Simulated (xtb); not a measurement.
Run report: C3H12GeNP, geometry relaxation (part 1 of 3)

System: C3H12GeNP.
Method: GFN2-xTB, GBSA solvent toluene (xtb 6.7.1).

The geometry was optimised with GFN2-xTB.

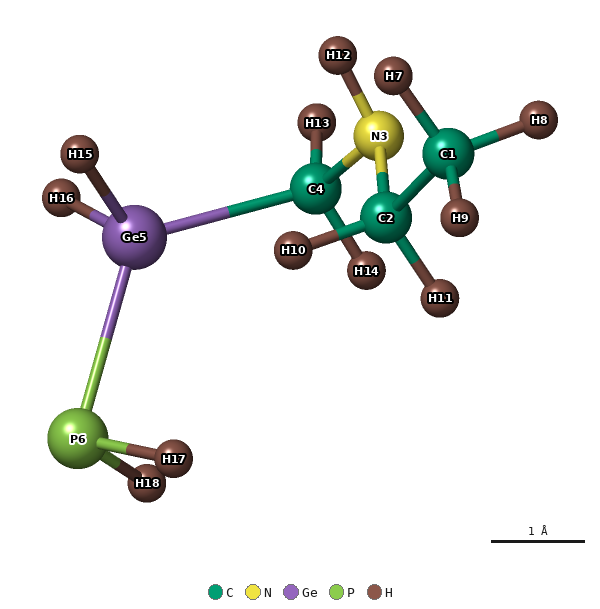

Fig. 1: The structure as given in the input (ball-and-stick view, seen at a tilt; atoms are numbered from 1 in the order of the input). Sticks mark near contacts.

Input (struc.xyz):
```
18

C      2.07847000    -0.27205000     1.72617000
C      0.78860000    -0.39844000     0.93199000
N      1.06537000    -0.70117000    -0.45441000
C     -0.10684000    -0.76989000    -1.26824000
Ge    -1.23538000     0.94190000    -1.40356000
P     -3.13809000     1.23764000    -0.13312000
H      2.66669000     0.57006000     1.36736000
H      2.66870000    -1.17811000     1.61759000
H      1.85948000    -0.11748000     2.77931000
H      0.19602000     0.53533000     1.02897000
H      0.18192000    -1.21849000     1.33119000
H      1.71485000    -0.01548000    -0.82994000
H      0.18646000    -1.03152000    -2.28523000
H     -0.74440000    -1.57399000    -0.89089000
H     -0.32252000     2.14628000    -1.20875000
H     -1.65949000     1.11655000    -2.85125000
H     -2.56326000     0.73807000     1.02613000
H     -3.63658000    -0.00921000    -0.48335000
```

File .CHRG:
```
0
```

File .UHF:
```
0
```

File input.inp:
```
$gbsa
   gbsagrid=tight
$end
```

Launched with:
```bash
xtb struc.xyz --gfn 2 -o --gbsa toluene -I input.inp > xtb.out 2> xtb.err
```

The program's output:
```
* xtb version 6.7.1
   ID    Z sym.   atoms
    1    6 C      1, 2, 4
    2    7 N      3
    3   32 Ge     5
    4   15 P      6
    5    1 H      7-18

           -------------------------------------------------
          |                Calculation Setup                |
           -------------------------------------------------

          program call               : xtb struc.xyz --gfn 2 -o --gbsa toluene -I input.inp
          coordinate file            : struc.xyz
          omp threads                :                     1

           -------------------------------------------------
          |                 G F N 2 - x T B                 |
           -------------------------------------------------

      * Hamiltonian:
        H0-scaling (s, p, d)           1.850000    2.230000    2.230000
        zeta-weighting                 0.500000
      * Dispersion:
        s8                             2.700000
        a1                             0.520000
        a2                             5.000000
        s9                             5.000000
      * Repulsion:
        kExp                           1.500000    1.000000
        rExp                           1.000000
      * Coulomb:
        alpha                          2.000000
        third order                    shell-resolved
        anisotropic                    true
        a3                             3.000000
        a5                             4.000000
        cn-shift                       1.200000
        cn-exp                         4.000000
        max-rad                        5.000000

      * Solvation model:               GBSA
        Solvent                        toluene
        Parameter file                 internal GFN2-xTB/GBSA
        Dielectric constant                7.0000E+00
        Reference state                gsolv [1 M gas/solution]
        Free energy shift                  4.5239E-03 Eh       2.8388E+00 kcal/mol
        Temperature                        2.9815E+02 K
        Density                            8.6700E-01 kg/L
        Solvent mass                       9.2140E+01 g/mol
        Interaction kernel             Still
        Born radius scaling (c1)           1.5686E+00
        Born radii integrator          GBOBC
        Born offset                        0.0000E+00 a0       0.0000E+00 AA
        H-bond correction              false
        Ion screening                  false
        Surface tension                    1.0000E-05 Eh       1.5569E+01 dyn/cm
        Grid points                               974 per atom

          ...................................................
          :                      SETUP                      :
          :.................................................:
          :  # basis functions                  48          :
          :  # atomic orbitals                  46          :
          :  # shells                           26          :
          :  # electrons                        38          :
          :  max. iterations                   250          :
          :  Hamiltonian                  GFN2-xTB          :
          :  restarted?                      false          :
          :  GBSA solvation                   true          :
          :  PC potential                    false          :
          :  electronic temp.          300.0000000     K    :
          :  accuracy                    1.0000000          :
          :  -> integral cutoff          0.2500000E+02      :
          :  -> integral neglect         0.1000000E-07      :
          :  -> SCF convergence          0.1000000E-05 Eh   :
          :  -> wf. convergence          0.1000000E-03 e    :
          :  Broyden damping             0.4000000          :
          :  net charge                          0          :
          :  unpaired electrons                  0          :
          ...................................................

 iter      E             dE          RMSdq      gap      omega  full diag
   1    -20.0242239 -0.200242E+02  0.360E+00    3.20       0.0  T
   2    -20.0221223  0.210157E-02  0.401E+00    4.32       1.0  T
   3    -20.1141084 -0.919861E-01  0.199E+00    4.08       1.0  T
   4    -20.1123525  0.175591E-02  0.901E-01    4.11       1.0  T
   5    -20.1147165 -0.236406E-02  0.202E-01    4.05       1.0  T
   6    -20.1147783 -0.617566E-04  0.977E-02    4.05       1.0  T
   7    -20.1147909 -0.125859E-04  0.347E-02    4.04       1.0  T
   8    -20.1147935 -0.262402E-05  0.174E-02    4.04       1.4  T
   9    -20.1147940 -0.539001E-06  0.728E-03    4.04       3.2  T
  10    -20.1147940 -0.710972E-08  0.258E-03    4.04       9.1  T
  11    -20.1147941 -0.158737E-07  0.113E-03    4.04      20.8  T
  12    -20.1147941 -0.366333E-08  0.258E-04    4.04      91.3  T
  13    -20.1147941 -0.668869E-10  0.658E-05    4.04     358.4  T

   *** convergence criteria satisfied after 13 iterations ***

         #    Occupation            Energy/Eh            Energy/eV
      -------------------------------------------------------------
         1        2.0000           -0.6593976             -17.9431
       ...           ...                  ...                  ...
        13        2.0000           -0.4591334             -12.4937
        14        2.0000           -0.4556256             -12.3982
        15        2.0000           -0.4429853             -12.0542
        16        2.0000           -0.4345250             -11.8240
        17        2.0000           -0.4341036             -11.8126
        18        2.0000           -0.4015306             -10.9262
        19        2.0000           -0.3584132              -9.7529 (HOMO)
        20                         -0.2097945              -5.7088 (LUMO)
        21                         -0.2019654              -5.4958
        22                         -0.1265086              -3.4425
        23                         -0.1166504              -3.1742
        24                         -0.0669788              -1.8226
       ...                                ...                  ...
        46                          1.3858989              37.7122
      -------------------------------------------------------------
                  HL-Gap            0.1486187 Eh            4.0441 eV
             Fermi-level           -0.2841039 Eh           -7.7309 eV

 SCC (total)                   0 d,  0 h,  0 min,  0.035 sec
 SCC setup                      ...        0 min,  0.006 sec ( 17.100%)
 Dispersion                     ...        0 min,  0.000 sec (  0.515%)
 classical contributions        ...        0 min,  0.000 sec (  0.166%)
 integral evaluation            ...        0 min,  0.006 sec ( 17.327%)
 iterations                     ...        0 min,  0.015 sec ( 41.192%)
 molecular gradient             ...        0 min,  0.008 sec ( 22.949%)
 printout                       ...        0 min,  0.000 sec (  0.662%)

         :::::::::::::::::::::::::::::::::::::::::::::::::::::
         ::                     SUMMARY                     ::
         :::::::::::::::::::::::::::::::::::::::::::::::::::::
         :: total energy             -19.904298522912 Eh    ::
         :: total w/o Gsasa/hb       -19.893724478670 Eh    ::
         :: gradient norm              0.002343158387 Eh/a0 ::
         :: HOMO-LUMO gap              4.044119383902 eV    ::
         ::.................................................::
         :: SCC energy               -20.114739143031 Eh    ::
         :: -> isotropic ES            0.007080662093 Eh    ::
         :: -> anisotropic ES          0.003632331700 Eh    ::
         :: -> anisotropic XC          0.012924494999 Eh    ::
         :: -> dispersion             -0.012418465549 Eh    ::
         :: -> Gsolv                  -0.011551907165 Eh    ::
         ::    -> Gelec               -0.000977862923 Eh    ::
         ::    -> Gsasa               -0.015097924114 Eh    ::
         ::    -> Ghb                  0.000000000000 Eh    ::
         ::    -> Gshift               0.004523879872 Eh    ::
         :: repulsion energy           0.210440620119 Eh    ::
         :: add. restraining           0.000000000000 Eh    ::
         :: total charge               0.000000000000 e     ::
         :::::::::::::::::::::::::::::::::::::::::::::::::::::

      -----------------------------------------------------------
     |                   =====================                   |
     |                        A N C O P T                        |
     |                   =====================                   |
     |               Approximate Normal Coordinate               |
     |                Rational Function Optimizer                |
      -----------------------------------------------------------
      -----------------------------------------------------------
     |                   =====================                   |
     |                        A N C O P T                        |
     |                   =====================                   |
     |               Approximate Normal Coordinate               |
     |                Rational Function Optimizer                |
      -----------------------------------------------------------

          ...................................................
          :                      SETUP                      :
          :.................................................:
          :   optimization level            normal          :
          :   max. optcycles                   200          :
          :   ANC micro-cycles                  20          :
          :   degrees of freedom                48          :
          :.................................................:
          :   RF solver                   davidson          :
          :   write xtbopt.log                true          :
          :   linear?                        false          :
          :   energy convergence         0.5000000E-05 Eh   :
          :   grad. convergence          0.1000000E-02 Eh/α :
          :   maxmium RF displ.          1.0000000          :
          :   Hlow (freq-cutoff)         0.1000000E-01      :
          :   Hmax (freq-cutoff)         5.0000000          :
          :   S6 in model hess.         20.0000000          :
          ...................................................

generating ANC from exact Hessian ...
Using Lindh-Hessian (1995)
 Shifting diagonal of input Hessian by    1.0314969414433285E-002
 Lowest  eigenvalues of input Hessian
    0.010000    0.000000    0.000000    0.000000    0.000000    0.000000
    0.000000    0.010639    0.010982    0.011338    0.011583    0.012314
    0.012989    0.013628    0.015938    0.016793    0.020381    0.022370
 Highest eigenvalues
    1.075576    1.150089    1.176418    1.244431    1.412425    1.523510

........................................................................
.............................. CYCLE    1 ..............................
........................................................................

 iter      E             dE          RMSdq      gap      omega  full diag
   1    -20.1147941 -0.201148E+02  0.285E-05    4.04       0.0  T
   2    -20.1147941 -0.262901E-12  0.191E-05    4.04    1235.9  T
   3    -20.1147941  0.692779E-12  0.143E-05    4.04    1653.2  T
     SCC iter.                  ...        0 min,  0.004 sec
     gradient                   ...        0 min,  0.009 sec
 * total energy  :   -19.9042985 Eh     change       -0.9983125E-12 Eh
   gradient norm :     0.0023426 Eh/α   predicted     0.0000000E+00 (-100.00%)
   displ. norm   :     0.0394773 α      lambda       -0.4484156E-04
   maximum displ.:     0.0213982 α      in ANC's #12, #14, #2, ...

........................................................................
.............................. CYCLE    2 ..............................
........................................................................
```

The xtb run behind this (18 atoms in its input) took 0.22 s on one thread of Intel Xeon at 2.5 GHz (Skylake/Cascade Lake). The host was shared, so the time is rough.
